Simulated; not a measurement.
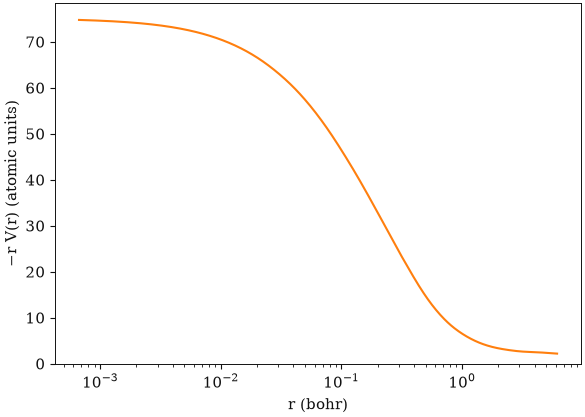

System: the rhenium ion Re²⁺, configuration [Xe] 4f14 5d5 (5d: 4 up, 1 down). Level of theory: scalar-relativistic Kohn-Sham, PBE, spin-polarised, spherical densities, finite nucleus. Computed with the in-house radial solver.

```
Z 75
configuration [Xe] 4f14 5d4 5d1
relativity scalar-relativistic
functional pbe,pbe
spin polarised
nucleus finite rms 5.3698 fm
c 137.035999084
```

Launched within a batch that task.json describes:
```bash
python run_ks.py task.json out
```

The plot shows the screened charge −r V(r) of the Kohn-Sham potential of spin up.

What does the plot show?

Answer. Close to the nucleus it reaches 74.8, near the nuclear charge 75; inside the finite nucleus, left of the plot, it would fall to zero. It falls through 38.5, midway between the nuclear and the ionic charge, at r = 0.15 bohr, and stands at 2.17 at the end of the plot (r = 6.2 bohr); the net charge is +2. The exact potential would level off one unit above the net charge.

The run behind this took 0.37 s of wall time on one thread of Arm Neoverse N1. The host was shared with other jobs.
